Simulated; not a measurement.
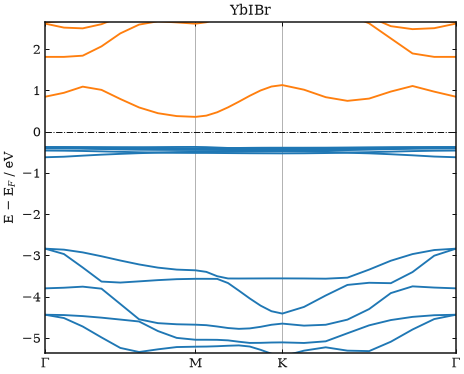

Band structure. Energies are counted from the Fermi level.

System: YbIBr (slab), 3 atoms in the cell, 1H type, in a field of -0.2 V/Å along the normal.

Level of theory: DFT PBE+D3(BJ), scalar-relativistic, plane waves, PAW, no spin polarisation, 9×9×1 k mesh, 420 eV cutoff.

What does the band structure say about the gap?

Answer. The material is gapped. The gap along this path is 0.73 eV and direct: both edges lie at M.

How many bands meet at the valence-band top?

Answer. The top valence level at M is a single band, not degenerate (spin aside). The next level lies only 0.04 eV lower.

How much do the top valence band and the lowest conduction band disperse along the path?

Answer. The top valence band spans 0.0 eV and the lowest conduction band 0.8 eV.

Spin-orbit coupling is left out, which matters for Yb and I.

Timing: the PBE+D3(BJ) single point behind this (3 atoms in its input) needed 25 s of wall time on 2 threads of Arm Neoverse V1, with a peak memory of 0.69 GiB. The host was shared with other jobs. The program was a development build.
